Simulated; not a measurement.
Input of the run:

```
crystal:
  lattice:
    - [0.0, 3.55914, 3.55914]
    - [3.55914, 0.0, 3.55914]
    - [3.55914, 3.55914, 0.0]
  atoms:
    - { symbol: Cd, position: [0.5, 0.5, 0.5] }
    - { symbol: Cl, position: [0.0, 0.0, 0.0] }
    - { symbol: O, position: [0.127, 0.127, 0.127] }
    - { symbol: O, position: [0.619, 0.127, 0.127] }
    - { symbol: O, position: [0.127, 0.127, 0.619] }
    - { symbol: O, position: [0.127, 0.619, 0.127] }
  symmetry: { tolerance: 0.0003 }
kpoints:
  mp_grid: { grid: [6, 6, 6], shift: [0, 0, 0] }
  band_path:
    path:
      - [0.0, 0.0, 0.0]
      - [-0.5, -0.5, 0.0]
      - [-0.375, -0.375, 0.25]
      - [-0.375, 0.0, 0.375]
      - [0.0, 0.0, 0.0]
      - [0.0, 0.0, 0.5]
      - [-0.5, -0.25, 0.25]
      - [-0.5, -0.5, 0.0]
    npoints: 10
magnetization:
  spin_polarized: false
scf:
  occupations: { method: cold, width: 0.0154 }
  lower_state_search: "off"
  max_iter: 200
hamiltonian:
  pseudopotentials: { kind: paw }
  xc: r2scan
basis:
  ecutwfc: 500
  fft_grid_basis: typed
output:
  forces: true
  stress: true
  eigenvalues: true
  bader: true
  populations: true
  elf: true
  write_potential: true
  volumetric_format: npy
  dos:
    e_range: [-12, 8]
    de: 0.05
    projected: { site_lists: { Cd: [Cd], Cl: [Cl], O: [O] } }
  write_density: true
checkpoint:
  read: saved_state
```

Command:
```bash
dft run input.yaml --threads 2 --pin off --max-ram 5120MiB --backend cpu --events-out ev --progress --plain --runs-dir out
```

What does the calculation give for the electronic structure? The path is Γ–X–U–K–Γ–L–W–X.

A metal: 1 band crosses the Fermi level along this path. Bands cross the Fermi level on Γ–X, K–Γ and L–W, and not on X–U, U–K, Γ–L and W–X. At W the nearest levels lie 3.79 eV below and 0.40 eV above the Fermi level. The density of states at the Fermi level is about 2.1 per eV and cell (mean within 0.25 eV), or 0.35 per atom.

The structure was built from a prototype or by substitution, so it need not be a known phase. The electron count is odd and the run has no spin polarisation, so a magnetic state may lie lower. The atoms aren't at rest in this cell (largest force 4.3 eV/Å), so the relaxed material can differ. The cell is at −9 GPa in this functional.

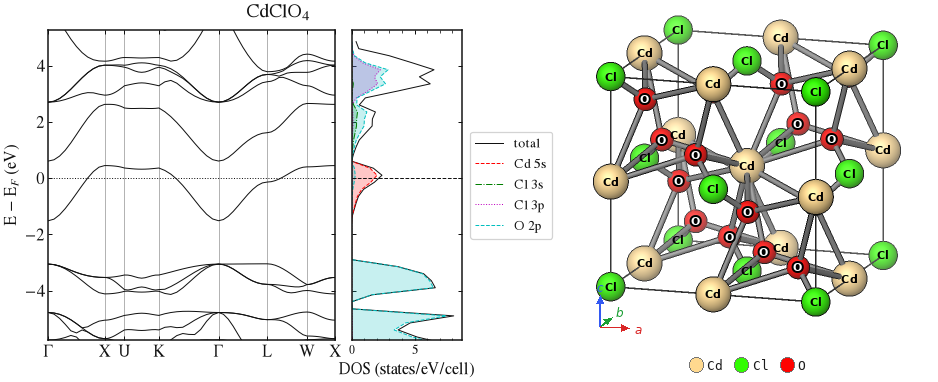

Band structure and density of states, beside the structure. Energies are counted from the Fermi level. The path runs straight from each named point to the next. The partial curves are projected on Löwdin-orthogonalised atomic shells.

Run time: the calculation behind this (6 atoms in its input) needed 20 s of wall time on 2 threads (processor not recorded). The program was a development build.
